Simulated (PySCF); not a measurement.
**C₃H₇P: geometry relaxation**

System: C₃H₇P.
Method: PBE0-D3(BJ)/def2-SVP geometry optimisation, gas phase (PySCF 2.14.0).

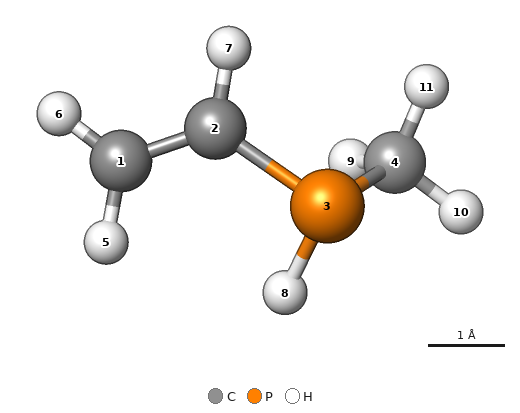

Figure 1. The input geometry (ball-and-stick view, seen at a tilt; atoms are numbered from 1 in the order of the input). Bond lengths as drawn: C–C 1.34 Å, C–H 1.04 to 1.11 Å, C–P 1.81 to 1.83 Å and H–P 1.41 Å.

Input file
```
{"job": {"xc": "PBE0", "basis": "def2-SVP", "d3": "d3bj", "grid": 1, "shake": 0.01, "kind": "geom"}, "charge": 0, "multiplicity": 1}
C      1.975960    -0.197840    -0.581010
C      0.943370    -0.343930     0.254530
P     -0.307850     0.921670     0.668570
C     -1.761940    -0.013080     0.132010
H      2.088950     0.741580    -1.140610
H      2.683620    -0.939540    -0.764310
H      0.854590    -1.265480     0.815100
H     -0.125620     1.663920    -0.511550
H     -1.654890    -0.458430    -0.826540
H     -2.643980     0.665860     0.118860
H     -2.014090    -0.800560     0.872700
```

The first line tells a small driver script what to run in PySCF; the rest is the geometry in Å.

Run on 1 CPU thread, shared host.

Command:
```bash
OMP_NUM_THREADS=1 python <driver script> task.json out
```

Output
```
step   0  E = -459.38123388  max force = 0.036436
step   1  E = -459.38617352  max force = 0.009790
step   2  E = -459.38647704  max force = 0.001606
step   3  E = -459.38649158  max force = 0.001814
step   4  E = -459.38651146  max force = 0.000502
step   5  E = -459.38651520  max force = 0.000208
optimisation converged
```

Trajectory as extended XYZ (Å, eV, eV/Å), 6 frames, from step=0 to step=5
```
11
Properties=species:S:1:pos:R:3:forces:R:3 step=0 energy=-12500.40009
C     1.9760   -0.1978   -0.5810   -1.6013   1.8736   0.1399
C     0.9434   -0.3439    0.2545    0.3379   0.4343  -0.0861
P    -0.3079    0.9217    0.6686    0.7653  -0.1171   0.4668
C    -1.7619   -0.0131    0.1320   -1.5891   0.2855   1.2367
H     2.0890    0.7416   -1.1406    0.0765  -0.1284   0.0016
H     2.6836   -0.9395   -0.7643    1.4401  -1.5905  -0.2286
H     0.8546   -1.2655    0.8151   -0.0920  -0.5231   0.2989
H    -0.1256    1.6639   -0.5115    0.0399   0.3912  -0.3573
H    -1.6549   -0.4584   -0.8265    0.1461  -0.5946  -1.2438
H    -2.6440    0.6659    0.1189    0.2872  -0.2115  -0.0455
H    -2.0141   -0.8006    0.8727    0.1894   0.1806  -0.1826
11
Properties=species:S:1:pos:R:3:forces:R:3 step=1 energy=-12500.53450
C     1.9802   -0.1663   -0.6362    0.5034  -0.4363  -0.1916
C     1.0055   -0.3271    0.2583   -0.2654  -0.0999   0.1331
P    -0.2714    0.8955    0.7093    0.0233   0.0539  -0.1024
C    -1.8046   -0.0182    0.1828    0.2681  -0.0911  -0.3484
H     2.0756    0.7361   -1.2461   -0.0327   0.0689  -0.0218
H     2.7418   -0.9543   -0.8066   -0.3061   0.3520   0.1174
H     0.9626   -1.2604    0.8422    0.0428   0.0953  -0.0463
H    -0.1165    1.7236   -0.4515   -0.0343  -0.0460   0.1004
H    -1.7186   -0.4580   -0.8299   -0.0354   0.1314   0.2270
H    -2.6593    0.6675    0.2147   -0.1020   0.0702   0.0204
H    -1.9890   -0.8260    0.9001   -0.0618  -0.0983   0.1123
11
Properties=species:S:1:pos:R:3:forces:R:3 step=2 energy=-12500.54276
C     1.9841   -0.1790   -0.6425    0.0547   0.0141  -0.0202
C     1.0013   -0.3323    0.2493   -0.0342  -0.0343   0.0261
P    -0.2695    0.8927    0.7066    0.0225  -0.0472  -0.0456
C    -1.8015   -0.0176    0.1799    0.0274  -0.0146  -0.0241
H     2.0623    0.7233   -1.2585    0.0239  -0.0070  -0.0117
H     2.7582   -0.9434   -0.7850   -0.0826   0.0508   0.0146
H     0.9694   -1.2547    0.8452    0.0129   0.0044   0.0233
H    -0.1263    1.7280   -0.4441    0.0041   0.0036   0.0030
H    -1.7243   -0.4411   -0.8327   -0.0070   0.0250   0.0264
H    -2.6585    0.6709    0.2250   -0.0086  -0.0120   0.0131
H    -1.9888   -0.8344    0.8939   -0.0131   0.0171  -0.0050
11
Properties=species:S:1:pos:R:3:forces:R:3 step=3 energy=-12500.54315
C     1.9822   -0.1738   -0.6426    0.0031  -0.0251   0.0195
C     1.0019   -0.3399    0.2508    0.0017   0.0933  -0.0448
P    -0.2669    0.8861    0.7026   -0.0326  -0.0256   0.0244
C    -1.8030   -0.0172    0.1787   -0.0175   0.0167   0.0414
H     2.0646    0.7244   -1.2646   -0.0400  -0.0046   0.0268
H     2.7547   -0.9345   -0.7813    0.0474  -0.0444  -0.0132
H     0.9804   -1.2581    0.8531    0.0129  -0.0025  -0.0049
H    -0.1226    1.7215   -0.4470    0.0122  -0.0001  -0.0103
H    -1.7325   -0.4353   -0.8345   -0.0007  -0.0099  -0.0307
H    -2.6583    0.6739    0.2305    0.0094  -0.0122   0.0060
H    -1.9940   -0.8347    0.8913    0.0040   0.0144  -0.0142
11
Properties=species:S:1:pos:R:3:forces:R:3 step=4 energy=-12500.54370
C     1.9865   -0.1767   -0.6428   -0.0258   0.0224  -0.0010
C     1.0040   -0.3348    0.2492   -0.0028  -0.0031   0.0032
P    -0.2690    0.8857    0.7032   -0.0050   0.0040  -0.0010
C    -1.8050   -0.0174    0.1787    0.0046   0.0055   0.0093
H     2.0648    0.7209   -1.2655   -0.0050  -0.0006  -0.0004
H     2.7578   -0.9397   -0.7811    0.0227  -0.0180   0.0007
H     0.9835   -1.2520    0.8536    0.0014  -0.0054   0.0027
H    -0.1252    1.7237   -0.4450    0.0044   0.0013  -0.0027
H    -1.7363   -0.4314   -0.8368   -0.0026  -0.0045  -0.0140
H    -2.6611    0.6716    0.2356    0.0045   0.0018   0.0050
H    -1.9937   -0.8374    0.8880    0.0035  -0.0035  -0.0018
11
Properties=species:S:1:pos:R:3:forces:R:3 step=5 energy=-12500.54380
C     1.9840   -0.1771   -0.6430   -0.0039   0.0029  -0.0058
C     1.0041   -0.3369    0.2513   -0.0007  -0.0068   0.0090
P    -0.2680    0.8851    0.7033   -0.0098  -0.0014   0.0001
C    -1.8040   -0.0169    0.1778    0.0024   0.0032  -0.0051
H     2.0541    0.7202   -1.2668    0.0107  -0.0010  -0.0059
H     2.7601   -0.9366   -0.7815   -0.0033   0.0026   0.0000
H     0.9861   -1.2531    0.8576    0.0029   0.0040   0.0019
H    -0.1219    1.7224   -0.4454    0.0044  -0.0024   0.0008
H    -1.7366   -0.4293   -0.8390   -0.0018   0.0029   0.0018
H    -2.6592    0.6727    0.2370   -0.0029   0.0008   0.0032
H    -1.9922   -0.8381    0.8857    0.0020  -0.0049   0.0001
```

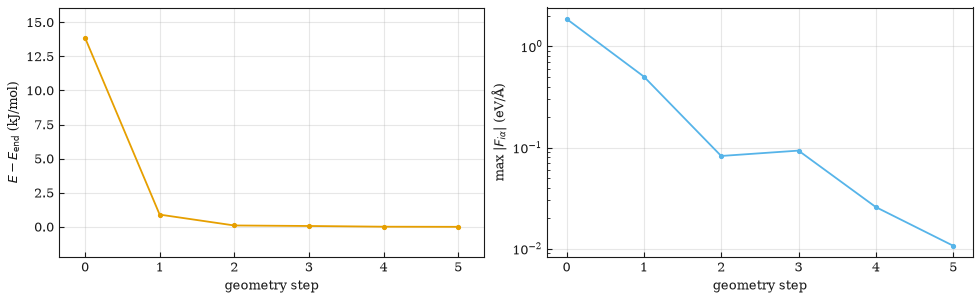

Figure 2. Progress of the relaxation, step by step (steps are counted from 0).

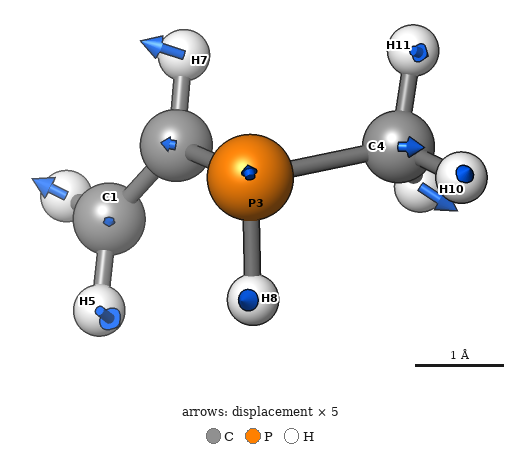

Figure 3. The starting structure with the displacements as blue arrows, magnified 5 times (ball-and-stick view, seen at a tilt). The two geometries are laid on each other by the best rigid fit. The largest moves after the best rigid fit, 0.11 Å, are those of H7 and H9. Largest moves by element: H 0.11 Å, C 0.06 Å, P 0.04 Å. Among the contacts that change: C1–H6 1.041 → 1.095 Å, P3–C4 1.810 → 1.857 Å, C4–H9 1.062 → 1.099 Å, P3–H8 1.406 → 1.429 Å. Among the angles that change: C2–P3–C4 97.2° → 100.5°, C2–C1–H6 123.9° → 121.4°, H10–C4–H11 105.1° → 107.5°. After 5 geometry steps the energy has fallen by 13.9 kJ/mol. Largest force component: 1.9 eV/Å at the start, 0.011 eV/Å at the end. (Atoms are counted from 1 in the order of the input.)

Key numbers

| quantity | value |
| --- | --- |
| outcome | converged |
| total energy | −459.386515 hartree |
| dipole moment | 1.18 D |
| point group | C1 |
| wall time | 15 s |
| peak memory | 0.39 GiB |

Hardware used: one thread of Intel Xeon Platinum 8375C. The machine was shared with other jobs.
